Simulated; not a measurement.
## Run report: CH$_{7}$BrGe, molecular dynamics (part 1 of 3)

The run: molecular dynamics of CH$_{7}$BrGe. Method and program: RKS PBE0/def2-SVP.

It belongs to a series of runs on one base structure; here: dynamics from the highest image of the converged band.

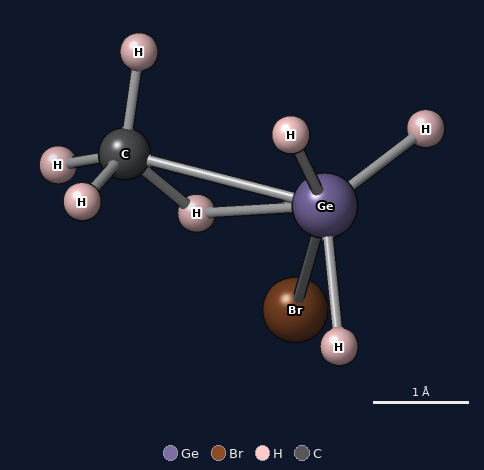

**Figure 1.** The structure as given in the input (ball-and-stick view, seen at an oblique angle). Sticks mark near contacts. Bond lengths as drawn: Br–Ge 2.92 Å, C–Ge 2.26 Å, C–H 1.10 to 1.24 Å and Ge–H 1.52 to 1.91 Å.

## Input file
```yaml
crystal:
  periodic: [false, false, false]
  atoms:
    - { symbol: Ge, position_ang: [-0.595983, -1.000278, -0.04862] }
    - { symbol: Br, position_ang: [2.316822, -1.152818, 0.038907] }
    - { symbol: H, position_ang: [-0.335523, -1.638203, -1.40765] }
    - { symbol: H, position_ang: [-0.417887, -1.740612, 1.271216] }
    - { symbol: H, position_ang: [-2.022111, -0.373197, -0.067283] }
    - { symbol: H, position_ang: [0.887001, 0.20552, 0.044135] }
    - { symbol: C, position_ang: [0.086633, 1.152509, 0.038136] }
    - { symbol: H, position_ang: [-0.502487, 1.37897, 0.935343] }
    - { symbol: H, position_ang: [-0.435032, 1.422621, -0.888556] }
    - { symbol: H, position_ang: [1.018568, 1.74549, 0.084273] }
basis:
  gaussian: { orbitals: def2-SVP }
hamiltonian:
  xc: pbe0
md:
  timestep: 0.5
  n_steps: 200
  ensemble: nve
  temperature: 100.0
  initial_velocities: maxwell_boltzmann
  seed: 7258
```

Hardware: 2 threads of Intel Xeon (Sapphire Rapids), 16 GiB of memory available, shared host.

Launched with:
```bash
dft run input.yaml --threads 2 --pin off --max-ram 3072MiB --backend cpu --events-out ev --progress --plain --runs-dir out
```

## Log
```
Engine: dft, x86_64-unknown-linux-gnu
Functional definition: PBE0
  parameter a = 0.25
  parameter kappa = 0.804
  parameter beta = 0.06672455060314922
  exchange = (1 - a)*pbe_x(kappa = kappa, mu = beta*pi^2/3) + a*exact_x
  correlation = pbe_c(beta = beta)
1224 factors; integrals over basis functions are off by at most 3.2e-4 eV
mean field evaluation 1: about -127677.6834 eV, gradient 3.8e1 eV
mean field evaluation 2: about -127676.7484 eV, gradient 4.2e1 eV
mean field evaluation 4: about -127680.8588 eV, gradient 1.6e0 eV
mean field evaluation 8: about -127680.8756 eV, gradient 1.1e-1 eV
mean field -127680.87563887 eV, -4692.1856345226 hartree, gradient 3.8e-5 eV, S^2 0.000000; 0 other end points of the search recorded, 0 dependent functions left out
the calculation of the forces begins
reference -127680.87566583 eV, -4692.1856355132 hartree; 40, 40 occupied and 73, 73 virtual orbitals, 1224 factors
md step     0: t =     0.00 fs  T =   100.0 K  F+E_penalty+E_count = -127680.87563887 eV  E_kin = 0.103408 eV  conserved = -127680.77223087 eV  (25 SCF iters)
these checks for a lower state are left out or cut short: starts, cluster_reference, orbital_swaps, neighbouring_geometries, increment
1224 factors; integrals over basis functions are off by at most 3.2e-4 eV
mean field evaluation 16: about -127680.8601 eV, gradient 6.4e-1 eV
mean field -127680.87227503 eV, -4692.1855109036 hartree, gradient 4.2e-5 eV, S^2 0.000000; 0 other end points of the search recorded, 0 dependent functions left out
the calculation of the forces begins
reference -127680.87230202 eV, -4692.1855118957 hartree; 40, 40 occupied and 73, 73 virtual orbitals, 1224 factors
md step     1: t =     0.50 fs  T =    96.8 K  F+E_penalty+E_count = -127680.87227503 eV  E_kin = 0.100123 eV  conserved = -127680.77215199 eV  (26 SCF iters)
[... from here on the SCF iterations and repeated set-up lines of each step are left out, up to the last step ...]
md step     2: t =     1.00 fs  T =    87.9 K  F+E_penalty+E_count = -127680.86291024 eV  E_kin = 0.090925 eV  conserved = -127680.77198562 eV  (26 SCF iters)
md step     3: t =     1.50 fs  T =    75.7 K  F+E_penalty+E_count = -127680.85010433 eV  E_kin = 0.078320 eV  conserved = -127680.77178471 eV  (22 SCF iters)
md step     4: t =     2.00 fs  T =    63.2 K  F+E_penalty+E_count = -127680.83699375 eV  E_kin = 0.065392 eV  conserved = -127680.77160202 eV  (23 SCF iters)
md step     5: t =     2.50 fs  T =    53.2 K  F+E_penalty+E_count = -127680.82645405 eV  E_kin = 0.054975 eV  conserved = -127680.77147858 eV  (22 SCF iters)
md step     6: t =     3.00 fs  T =    47.4 K  F+E_penalty+E_count = -127680.82043756 eV  E_kin = 0.048999 eV  conserved = -127680.77143876 eV  (22 SCF iters)
md step     7: t =     3.50 fs  T =    46.5 K  F+E_penalty+E_count = -127680.81957549 eV  E_kin = 0.048087 eV  conserved = -127680.77148859 eV  (23 SCF iters)
md step     8: t =     4.00 fs  T =    49.8 K  F+E_penalty+E_count = -127680.82308037 eV  E_kin = 0.051465 eV  conserved = -127680.77161521 eV  (24 SCF iters)
md step     9: t =     4.50 fs  T =    55.3 K  F+E_penalty+E_count = -127680.82895915 eV  E_kin = 0.057172 eV  conserved = -127680.77178759 eV  (24 SCF iters)
md step    10: t =     5.00 fs  T =    60.5 K  F+E_penalty+E_count = -127680.83452299 eV  E_kin = 0.062564 eV  conserved = -127680.77195891 eV  (25 SCF iters)
md step    11: t =     5.50 fs  T =    62.9 K  F+E_penalty+E_count = -127680.83713776 eV  E_kin = 0.065063 eV  conserved = -127680.77207476 eV  (25 SCF iters)
md step    12: t =     6.00 fs  T =    60.9 K  F+E_penalty+E_count = -127680.83507822 eV  E_kin = 0.062990 eV  conserved = -127680.77208825 eV  (24 SCF iters)
md step    13: t =     6.50 fs  T =    54.4 K  F+E_penalty+E_count = -127680.82824421 eV  E_kin = 0.056264 eV  conserved = -127680.77197993 eV  (25 SCF iters)
md step    14: t =     7.00 fs  T =    45.1 K  F+E_penalty+E_count = -127680.81842678 eV  E_kin = 0.046651 eV  conserved = -127680.77177598 eV  (25 SCF iters)
md step    15: t =     7.50 fs  T =    36.1 K  F+E_penalty+E_count = -127680.80886513 eV  E_kin = 0.037315 eV  conserved = -127680.77154990 eV  (24 SCF iters)
md step    16: t =     8.00 fs  T =    30.7 K  F+E_penalty+E_count = -127680.80309658 eV  E_kin = 0.031700 eV  conserved = -127680.77139611 eV  (24 SCF iters)
md step    17: t =     8.50 fs  T =    31.1 K  F+E_penalty+E_count = -127680.80350855 eV  E_kin = 0.032124 eV  conserved = -127680.77138414 eV  (23 SCF iters)
md step    18: t =     9.00 fs  T =    37.5 K  F+E_penalty+E_count = -127680.81028479 eV  E_kin = 0.038765 eV  conserved = -127680.77151960 eV  (24 SCF iters)
md step    19: t =     9.50 fs  T =    47.9 K  F+E_penalty+E_count = -127680.82132086 eV  E_kin = 0.049580 eV  conserved = -127680.77174105 eV  (23 SCF iters)
md step    20: t =    10.00 fs  T =    59.2 K  F+E_penalty+E_count = -127680.83315391 eV  E_kin = 0.061199 eV  conserved = -127680.77195503 eV  (26 SCF iters)
md step    21: t =    10.50 fs  T =    68.0 K  F+E_penalty+E_count = -127680.84238923 eV  E_kin = 0.070305 eV  conserved = -127680.77208384 eV  (26 SCF iters)
md step    22: t =    11.00 fs  T =    72.4 K  F+E_penalty+E_count = -127680.84691406 eV  E_kin = 0.074819 eV  conserved = -127680.77209470 eV  (26 SCF iters)
md step    23: t =    11.50 fs  T =    72.0 K  F+E_penalty+E_count = -127680.84644043 eV  E_kin = 0.074439 eV  conserved = -127680.77200123 eV  (26 SCF iters)
md step    24: t =    12.00 fs  T =    68.2 K  F+E_penalty+E_count = -127680.84233114 eV  E_kin = 0.070485 eV  conserved = -127680.77184626 eV  (24 SCF iters)
md step    25: t =    12.50 fs  T =    63.1 K  F+E_penalty+E_count = -127680.83695315 eV  E_kin = 0.065272 eV  conserved = -127680.77168141 eV  (24 SCF iters)
md step    26: t =    13.00 fs  T =    59.3 K  F+E_penalty+E_count = -127680.83287304 eV  E_kin = 0.061322 eV  conserved = -127680.77155068 eV  (24 SCF iters)
md step    27: t =    13.50 fs  T =    58.7 K  F+E_penalty+E_count = -127680.83214290 eV  E_kin = 0.060658 eV  conserved = -127680.77148470 eV  (24 SCF iters)
md step    28: t =    14.00 fs  T =    62.2 K  F+E_penalty+E_count = -127680.83580401 eV  E_kin = 0.064307 eV  conserved = -127680.77149667 eV  (24 SCF iters)
md step    29: t =    14.50 fs  T =    69.7 K  F+E_penalty+E_count = -127680.84366541 eV  E_kin = 0.072083 eV  conserved = -127680.77158283 eV  (24 SCF iters)
md step    30: t =    15.00 fs  T =    79.9 K  F+E_penalty+E_count = -127680.85436279 eV  E_kin = 0.082640 eV  conserved = -127680.77172309 eV  (24 SCF iters)
md step    31: t =    15.50 fs  T =    90.7 K  F+E_penalty+E_count = -127680.86568913 eV  E_kin = 0.093807 eV  conserved = -127680.77188227 eV  (26 SCF iters)
md step    32: t =    16.00 fs  T =    99.8 K  F+E_penalty+E_count = -127680.87516776 eV  E_kin = 0.103154 eV  conserved = -127680.77201361 eV  (26 SCF iters)
md step    33: t =    16.50 fs  T =   105.1 K  F+E_penalty+E_count = -127680.88079648 eV  E_kin = 0.108728 eV  conserved = -127680.77206822 eV  (26 SCF iters)
md step    34: t =    17.00 fs  T =   106.2 K  F+E_penalty+E_count = -127680.88180848 eV  E_kin = 0.109798 eV  conserved = -127680.77201088 eV  (26 SCF iters)
md step    35: t =    17.50 fs  T =   103.8 K  F+E_penalty+E_count = -127680.87920192 eV  E_kin = 0.107363 eV  conserved = -127680.77183855 eV  (26 SCF iters)
md step    36: t =    18.00 fs  T =   100.7 K  F+E_penalty+E_count = -127680.87574855 eV  E_kin = 0.104154 eV  conserved = -127680.77159458 eV  (24 SCF iters)
md step    37: t =    18.50 fs  T =   100.5 K  F+E_penalty+E_count = -127680.87529302 eV  E_kin = 0.103931 eV  conserved = -127680.77136180 eV  (25 SCF iters)
md step    38: t =    19.00 fs  T =   106.6 K  F+E_penalty+E_count = -127680.88146384 eV  E_kin = 0.110234 eV  conserved = -127680.77123029 eV  (26 SCF iters)
md step    39: t =    19.50 fs  T =   120.9 K  F+E_penalty+E_count = -127680.89629952 eV  E_kin = 0.125048 eV  conserved = -127680.77125141 eV  (26 SCF iters)
md step    40: t =    20.00 fs  T =   143.2 K  F+E_penalty+E_count = -127680.91947651 eV  E_kin = 0.148069 eV  conserved = -127680.77140798 eV  (24 SCF iters)
md step    41: t =    20.50 fs  T =   171.1 K  F+E_penalty+E_count = -127680.94857426 eV  E_kin = 0.176951 eV  conserved = -127680.77162371 eV  (26 SCF iters)
md step    42: t =    21.00 fs  T =   201.6 K  F+E_penalty+E_count = -127680.98023959 eV  E_kin = 0.208435 eV  conserved = -127680.77180462 eV  (25 SCF iters)
md step    43: t =    21.50 fs  T =   231.8 K  F+E_penalty+E_count = -127681.01163546 eV  E_kin = 0.239751 eV  conserved = -127680.77188433 eV  (25 SCF iters)
md step    44: t =    22.00 fs  T =   260.8 K  F+E_penalty+E_count = -127681.04149672 eV  E_kin = 0.269651 eV  conserved = -127680.77184621 eV  (24 SCF iters)
md step    45: t =    22.50 fs  T =   288.9 K  F+E_penalty+E_count = -127681.07043285 eV  E_kin = 0.298711 eV  conserved = -127680.77172226 eV  (24 SCF iters)
md step    46: t =    23.00 fs  T =   318.1 K  F+E_penalty+E_count = -127681.10048794 eV  E_kin = 0.328913 eV  conserved = -127680.77157543 eV  (25 SCF iters)
md step    47: t =    23.50 fs  T =   350.8 K  F+E_penalty+E_count = -127681.13420010 eV  E_kin = 0.362716 eV  conserved = -127680.77148375 eV  (25 SCF iters)
md step    48: t =    24.00 fs  T =   388.7 K  F+E_penalty+E_count = -127681.17342719 eV  E_kin = 0.401901 eV  conserved = -127680.77152629 eV  (24 SCF iters)
md step    49: t =    24.50 fs  T =   431.7 K  F+E_penalty+E_count = -127681.21816322 eV  E_kin = 0.446393 eV  conserved = -127680.77177011 eV  (24 SCF iters)
md step    50: t =    25.00 fs  T =   477.1 K  F+E_penalty+E_count = -127681.26556342 eV  E_kin = 0.493310 eV  conserved = -127680.77225342 eV  (24 SCF iters)
md step    51: t =    25.50 fs  T =   518.9 K  F+E_penalty+E_count = -127681.30948271 eV  E_kin = 0.536535 eV  conserved = -127680.77294782 eV  (24 SCF iters)
md step    52: t =    26.00 fs  T =   548.6 K  F+E_penalty+E_count = -127681.34104567 eV  E_kin = 0.567332 eV  conserved = -127680.77371401 eV  (24 SCF iters)
md step    53: t =    26.50 fs  T =   557.6 K  F+E_penalty+E_count = -127681.35089687 eV  E_kin = 0.576632 eV  conserved = -127680.77426485 eV  (24 SCF iters)
md step    54: t =    27.00 fs  T =   540.9 K  F+E_penalty+E_count = -127681.33352340 eV  E_kin = 0.559307 eV  conserved = -127680.77421630 eV  (24 SCF iters)
md step    55: t =    27.50 fs  T =   502.3 K  F+E_penalty+E_count = -127681.29271910 eV  E_kin = 0.519420 eV  conserved = -127680.77329933 eV  (24 SCF iters)
md step    56: t =    28.00 fs  T =   457.7 K  F+E_penalty+E_count = -127681.24495352 eV  E_kin = 0.473257 eV  conserved = -127680.77169699 eV  (24 SCF iters)
md step    57: t =    28.50 fs  T =   431.1 K  F+E_penalty+E_count = -127681.21595572 eV  E_kin = 0.445769 eV  conserved = -127680.77018666 eV  (24 SCF iters)
md step    58: t =    29.00 fs  T =   444.1 K  F+E_penalty+E_count = -127681.22896009 eV  E_kin = 0.459240 eV  conserved = -127680.76972045 eV  (24 SCF iters)
md step    59: t =    29.50 fs  T =   503.2 K  F+E_penalty+E_count = -127681.29095373 eV  E_kin = 0.520312 eV  conserved = -127680.77064205 eV  (24 SCF iters)
md step    60: t =    30.00 fs  T =   595.1 K  F+E_penalty+E_count = -127681.38779175 eV  E_kin = 0.615399 eV  conserved = -127680.77239240 eV  (24 SCF iters)
md step    61: t =    30.50 fs  T =   694.5 K  F+E_penalty+E_count = -127681.49222833 eV  E_kin = 0.718187 eV  conserved = -127680.77404179 eV  (24 SCF iters)
md step    62: t =    31.00 fs  T =   776.2 K  F+E_penalty+E_count = -127681.57761063 eV  E_kin = 0.802629 eV  conserved = -127680.77498131 eV  (24 SCF iters)
md step    63: t =    31.50 fs  T =   824.2 K  F+E_penalty+E_count = -127681.62743240 eV  E_kin = 0.852312 eV  conserved = -127680.77512081 eV  (24 SCF iters)
md step    64: t =    32.00 fs  T =   834.3 K  F+E_penalty+E_count = -127681.63738425 eV  E_kin = 0.862700 eV  conserved = -127680.77468466 eV  (24 SCF iters)
md step    65: t =    32.50 fs  T =   810.9 K  F+E_penalty+E_count = -127681.61246331 eV  E_kin = 0.838504 eV  conserved = -127680.77395899 eV  (24 SCF iters)
md step    66: t =    33.00 fs  T =   763.6 K  F+E_penalty+E_count = -127681.56280213 eV  E_kin = 0.789640 eV  conserved = -127680.77316169 eV  (24 SCF iters)
md step    67: t =    33.50 fs  T =   703.9 K  F+E_penalty+E_count = -127681.50029144 eV  E_kin = 0.727876 eV  conserved = -127680.77241526 eV  (25 SCF iters)
md step    68: t =    34.00 fs  T =   642.8 K  F+E_penalty+E_count = -127681.43652494 eV  E_kin = 0.664753 eV  conserved = -127680.77177144 eV  (24 SCF iters)
md step    69: t =    34.50 fs  T =   590.4 K  F+E_penalty+E_count = -127681.38178633 eV  E_kin = 0.610540 eV  conserved = -127680.77124654 eV  (24 SCF iters)
md step    70: t =    35.00 fs  T =   554.8 K  F+E_penalty+E_count = -127681.34457248 eV  E_kin = 0.573715 eV  conserved = -127680.77085785 eV  (24 SCF iters)
md step    71: t =    35.50 fs  T =   542.1 K  F+E_penalty+E_count = -127681.33117771 eV  E_kin = 0.560539 eV  conserved = -127680.77063865 eV  (24 SCF iters)
md step    72: t =    36.00 fs  T =   555.5 K  F+E_penalty+E_count = -127681.34510590 eV  E_kin = 0.574469 eV  conserved = -127680.77063681 eV  (24 SCF iters)
md step    73: t =    36.50 fs  T =   595.2 K  F+E_penalty+E_count = -127681.38636001 eV  E_kin = 0.615468 eV  conserved = -127680.77089195 eV  (24 SCF iters)
md step    74: t =    37.00 fs  T =   657.1 K  F+E_penalty+E_count = -127681.45090143 eV  E_kin = 0.679484 eV  conserved = -127680.77141745 eV  (24 SCF iters)
md step    75: t =    37.50 fs  T =   733.3 K  F+E_penalty+E_count = -127681.53053456 eV  E_kin = 0.758339 eV  conserved = -127680.77219602 eV  (24 SCF iters)
md step    76: t =    38.00 fs  T =   812.4 K  F+E_penalty+E_count = -127681.61327943 eV  E_kin = 0.840092 eV  conserved = -127680.77318736 eV  (24 SCF iters)
md step    77: t =    38.50 fs  T =   879.9 K  F+E_penalty+E_count = -127681.68420721 eV  E_kin = 0.909900 eV  conserved = -127680.77430769 eV  (24 SCF iters)
md step    78: t =    39.00 fs  T =   920.3 K  F+E_penalty+E_count = -127681.72704245 eV  E_kin = 0.951669 eV  conserved = -127680.77537393 eV  (24 SCF iters)
md step    79: t =    39.50 fs  T =   919.9 K  F+E_penalty+E_count = -127681.72732052 eV  E_kin = 0.951290 eV  conserved = -127680.77603099 eV  (24 SCF iters)
md step    80: t =    40.00 fs  T =   872.4 K  F+E_penalty+E_count = -127681.67794374 eV  E_kin = 0.902167 eV  conserved = -127680.77577630 eV  (24 SCF iters)
md step    81: t =    40.50 fs  T =   785.5 K  F+E_penalty+E_count = -127681.58646440 eV  E_kin = 0.812242 eV  conserved = -127680.77422274 eV  (24 SCF iters)
md step    82: t =    41.00 fs  T =   684.9 K  F+E_penalty+E_count = -127681.47990199 eV  E_kin = 0.708280 eV  conserved = -127680.77162224 eV  (24 SCF iters)
md step    83: t =    41.50 fs  T =   609.7 K  F+E_penalty+E_count = -127681.39969600 eV  E_kin = 0.630500 eV  conserved = -127680.76919579 eV  (24 SCF iters)
md step    84: t =    42.00 fs  T =   594.3 K  F+E_penalty+E_count = -127681.38304638 eV  E_kin = 0.614539 eV  conserved = -127680.76850695 eV  (24 SCF iters)
md step    85: t =    42.50 fs  T =   648.2 K  F+E_penalty+E_count = -127681.44033154 eV  E_kin = 0.670262 eV  conserved = -127680.77006972 eV  (24 SCF iters)
md step    86: t =    43.00 fs  T =   749.5 K  F+E_penalty+E_count = -127681.54787651 eV  E_kin = 0.775077 eV  conserved = -127680.77279926 eV  (24 SCF iters)
md step    87: t =    43.50 fs  T =   859.1 K  F+E_penalty+E_count = -127681.66343517 eV  E_kin = 0.888364 eV  conserved = -127680.77507112 eV  (24 SCF iters)
md step    88: t =    44.00 fs  T =   941.9 K  F+E_penalty+E_count = -127681.75000600 eV  E_kin = 0.973998 eV  conserved = -127680.77600812 eV  (24 SCF iters)
```

The PBE0/def2-SVP dynamics run behind this (10 atoms in its input) took 8.4 min (wall time) on 2 threads of Intel Xeon Platinum 8488C (Sapphire Rapids). The machine was shared, and the program was a development build.
